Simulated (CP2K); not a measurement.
# N 1s spectrum of 2-aminoimidazole

2-aminoimidazole (C₃H₅N₃) as a free molecule: its N 1s excitations, computed by linear-response time-dependent DFT in CP2K (PBE with 45 % exact exchange, aug-cc-pVDZ basis) at a relaxed geometry; the core level is corrected by the GW2X method. Each line is drawn as a Gaussian of 0.5 eV full width. Dashed lines mark the ionisation thresholds.

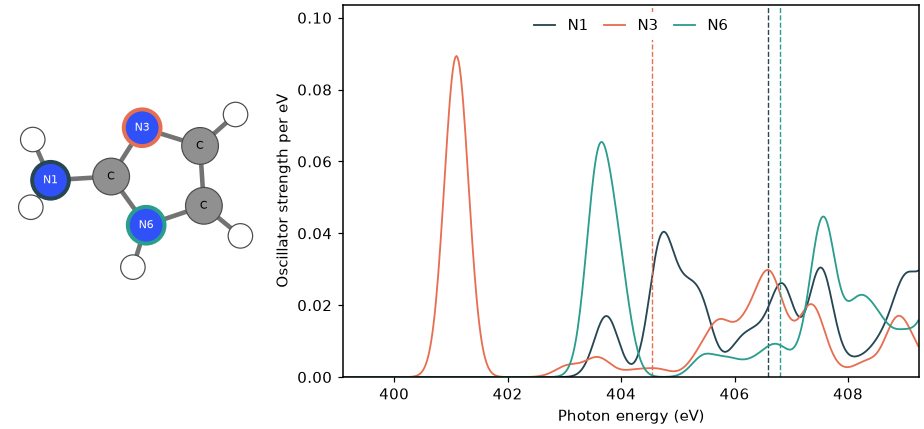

The first maxima lie at 401.1 eV for N3 (bonded to two C), 403.7 eV for N6 (bonded to two C and H) and 403.7 eV for N1 (bonded to C and two H). The level of N6 is the deepest: its ionisation energy, 406.8 eV, exceeds that of N3 by 2.3 eV. N 1s lines computed in this way usually lie within about 1 eV of measured ones; vibrations are left out. Lines above the threshold stand for a continuum and depend on the basis set.

Cost of the run (CP2K, core-level spectrum, PBEh(45%), all-electron, C3H5N3, 11 atoms, basis aug-cc-pVDZ): 27 s of wall time on 2 threads of Arm Neoverse V2, shared host.
